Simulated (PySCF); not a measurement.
**What a change does: NMR shielding calculation on C₆H₁₂O₂**

System: C₆H₁₂O₂ (isopropyl propionate), SMILES CCC(=O)OC(C)C.
Method of run A: GIAO PBE0/pcSseg-1 NMR shielding, non-relativistic, gas phase (PySCF 2.14.0).

The geometry comes from this level: GFN2-xTB. Text and figures count atoms from 1; the logs count them from 0 in places.

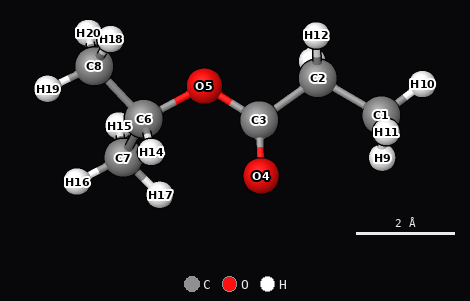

Figure 1. The structure as given in the input (ball-and-stick view, seen at a tilt; atoms are numbered from 1 in the order of the input). Bond lengths as drawn: C–C 1.51 to 1.53 Å, C–H 1.09 to 1.10 Å and C–O 1.20 to 1.44 Å.

## Input file, run A
```
{"job": {"kind": "nmr", "xc": "PBE0", "basis": "pcSseg-1"}, "charge": 0, "multiplicity": 1}
C      3.303019     0.587796    -0.276089
C      1.930050     0.508510    -0.927038
C      0.837529     0.249156     0.088291
O      1.000816     0.124779     1.273018
O     -0.349837     0.181341    -0.519422
C     -1.505599    -0.074151     0.297507
C     -1.641448    -1.573890     0.539097
C     -2.706483     0.500408    -0.439539
H      3.530358    -0.343322     0.236516
H      4.066657     0.774751    -1.026792
H      3.325525     1.388953     0.457857
H      1.687779     1.437849    -1.446865
H      1.892892    -0.294905    -1.665829
H     -1.357840     0.439231     1.256808
H     -1.725955    -2.095825    -0.411617
H     -2.526726    -1.773519     1.135946
H     -0.769420    -1.945482     1.071846
H     -2.569950     1.564843    -0.610866
H     -3.606962     0.347823     0.148188
H     -2.819554     0.006332    -1.401023
```

The first line tells a small driver script what to run in PySCF; the rest is the geometry in Å.

Launched with:
```bash
OMP_NUM_THREADS=1 python <driver script> task.json out
```

Hardware: 1 CPU thread, shared host.

## Output (run A)
```
coarse grid: 16128 points
cycle   1  E = -385.6128263921  dE =  9.904e-01  |g| = 9.232e-01  |ddm| = 3.746e+00
cycle   2  E = -385.3209076148  dE =  2.919e-01  |g| = 1.568e+00  |ddm| = 1.703e+00
cycle   3  E = -385.7635602552  dE = -4.427e-01  |g| = 2.842e-01  |ddm| = 1.242e+00
cycle   4  E = -385.7786249911  dE = -1.506e-02  |g| = 7.621e-02  |ddm| = 2.323e-01
cycle   5  E = -385.7794421841  dE = -8.172e-04  |g| = 2.859e-02  |ddm| = 5.307e-02
cycle   6  E = -385.7796102313  dE = -1.680e-04  |g| = 4.499e-03  |ddm| = 2.030e-02
cycle   7  E = -385.7796142513  dE = -4.020e-06  |g| = 1.108e-03  |ddm| = 3.906e-03
final grid: 154128 points
cycle   8  E = -385.8489046338  dE = -3.546e-05  |g| = 1.459e-02  |ddm| = 2.994e-02
cycle   9  E = -385.8488584228  dE =  4.621e-05  |g| = 2.161e-02  |ddm| = 2.337e-02
cycle  10  E = -385.8489455523  dE = -8.713e-05  |g| = 2.464e-03  |ddm| = 1.431e-02
cycle  11  E = -385.8489466778  dE = -1.126e-06  |g| = 4.775e-04  |ddm| = 1.693e-03
cycle  12  E = -385.8489467119  dE = -3.406e-08  |g| = 1.978e-04  |ddm| = 4.215e-04
cycle  13  E = -385.8489467194  dE = -7.502e-09  |g| = 3.011e-05  |ddm| = 1.583e-04
cycle  14  E = -385.8489467196  dE = -1.847e-10  |g| = 9.190e-06  |ddm| = 3.279e-05
converged SCF energy = -385.8489467196

GIAO shielding tensors (ppm)
atom      isotropic    diamagn.    paramagn.     s11        s22        s33       span
  0 C      176.328     244.286     -67.958    169.234    175.476    184.275     15.041
  1 C      155.646     250.756     -95.110    137.834    148.524    180.580     42.746
  2 C        7.163     253.467    -246.304    -91.758     44.765     68.483    160.241
  3 O      -93.813     404.690    -498.504   -396.885   -212.976    328.420    725.305
  4 O       98.594     406.468    -307.873    -70.054    177.944    187.893    257.948
  5 C      117.342     244.112    -126.770     81.105    113.777    157.145     76.041
  6 C      163.613     249.798     -86.185    144.582    158.783    187.474     42.892
  7 C      163.010     247.568     -84.558    145.715    156.552    186.764     41.049
  8 H       30.463      28.849       1.614     26.267     28.782     36.340     10.073
  9 H       30.866      26.138       4.729     26.168     28.278     38.154     11.986
 10 H       30.467      28.588       1.879     26.283     28.627     36.490     10.207
 11 H       29.341      31.587      -2.246     24.334     30.179     33.511      9.178
 12 H       29.411      32.046      -2.636     24.444     30.217     33.571      9.127
 13 H       26.606      33.382      -6.776     23.664     27.427     28.725      5.061
 14 H       30.766      31.625      -0.859     27.923     28.711     35.663      7.739
 15 H       30.810      30.176       0.634     26.721     28.198     37.511     10.790
 16 H       29.827      32.273      -2.446     24.814     29.757     34.910     10.097
 17 H       30.282      30.490      -0.208     26.051     28.053     36.743     10.692
 18 H       30.663      28.973       1.690     26.476     28.358     37.156     10.680
 19 H       30.364      30.539      -0.175     27.281     28.620     35.191      7.910
```

For run B the input was changed thus:
```diff
-"basis": "pcSseg-1"
+"basis": "STO-3G"
+"pop": true
+"scf": {"guess": "atom"
+"aux": "def2-universal-jkfit"}
```

How does run B compare with run A?

The total energy of run B is 3030.6 kcal/mol higher, which measures the change of settings and not a stability. The HOMO goes from −7.87 to −4.11 eV. The LUMO goes from 0.52 to 4.08 eV. The dipole moment goes from 1.85 to 1.36 D. Of all shieldings, the largest change is that of O5, by +131.3 ppm. The SCF takes 9 iterations against 14. The basis functions go from 196 to 52.

## Output (run B)
```
final grid: 154128 points
cycle   1  E = -380.9070602939  dE = -6.888e-01  |g| = 5.898e-01  |ddm| = 5.945e+00
cycle   2  E = -380.6171739514  dE =  2.899e-01  |g| = 1.254e+00  |ddm| = 2.020e+00
cycle   3  E = -381.0106586818  dE = -3.935e-01  |g| = 1.751e-01  |ddm| = 1.408e+00
cycle   4  E = -381.0187116332  dE = -8.053e-03  |g| = 4.857e-02  |ddm| = 2.570e-01
cycle   5  E = -381.0193739060  dE = -6.623e-04  |g| = 7.360e-03  |ddm| = 6.261e-02
cycle   6  E = -381.0193899478  dE = -1.604e-05  |g| = 7.466e-04  |ddm| = 1.020e-02
cycle   7  E = -381.0193901286  dE = -1.809e-07  |g| = 1.065e-04  |ddm| = 1.260e-03
cycle   8  E = -381.0193901329  dE = -4.225e-09  |g| = 3.530e-05  |ddm| = 2.103e-04
cycle   9  E = -381.0193901332  dE = -3.270e-10  |g| = 1.179e-05  |ddm| = 4.837e-05
converged SCF energy = -381.0193901332

GIAO shielding tensors (ppm)
atom      isotropic    diamagn.    paramagn.     s11        s22        s33       span
  0 C      218.423     242.074     -23.651    211.994    214.592    228.683     16.689
  1 C      207.598     247.711     -40.113    197.000    202.924    222.870     25.870
  2 C      119.547     262.116    -142.569     37.009    146.567    175.065    138.056
  3 O      -50.358     389.870    -440.229   -432.163   -147.167    428.254    860.417
  4 O      229.878     383.160    -153.282     74.901    292.541    322.192    247.291
  5 C      176.628     247.804     -71.176    148.485    172.678    208.722     60.238
  6 C      215.218     246.605     -31.387    206.117    208.978    230.560     24.442
  7 C      214.940     244.578     -29.638    205.809    208.115    230.897     25.087
  8 H       31.815      29.962       1.853     26.921     29.442     39.082     12.160
  9 H       32.036      27.626       4.411     26.555     28.788     40.766     14.212
 10 H       31.806      29.688       2.117     26.947     29.283     39.186     12.239
 11 H       30.984      32.477      -1.492     24.796     30.371     37.786     12.990
 12 H       31.017      32.832      -1.815     24.876     30.453     37.722     12.846
 13 H       29.520      34.196      -4.676     25.778     28.403     34.380      8.602
 14 H       32.025      32.005       0.020     27.592     29.026     39.457     11.865
 15 H       32.053      30.638       1.415     26.796     29.168     40.195     13.399
 16 H       31.854      32.712      -0.858     25.895     30.781     38.887     12.992
 17 H       31.681      30.852       0.829     25.989     29.092     39.961     13.972
 18 H       31.981      29.473       2.509     26.521     29.297     40.125     13.604
 19 H       31.674      30.826       0.848     27.013     29.150     38.858     11.845
```

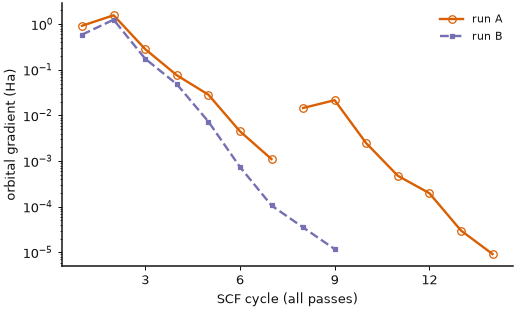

Figure 2. Convergence of the two runs: orbital gradient against the SCF cycle. A break in a curve parts two SCF passes (coarse and final grid). Run A takes 14 cycles in all, and run B takes 9.

## The two runs side by side

```tsv
quantity	run A	run B
outcome	converged	converged
total energy (hartree)	−385.848947	−381.019390
HOMO (eV)	−7.87	−4.11
LUMO (eV)	0.52	4.08
dipole moment (D)	1.85	1.36
shielding of C2 (ppm)	155.6	207.6
shielding of C3 (ppm)	7.2	119.5
shielding of O4 (ppm)	−93.8	−50.4
shielding of O5 (ppm)	98.6	229.9
shielding of C6 (ppm)	117.3	176.6
shielding of C7 (ppm)	163.6	215.2
shielding of C8 (ppm)	163.0	214.9
SCF iterations	14	9
basis functions	196	52
wall time (shared host)	81 s	19 s
```
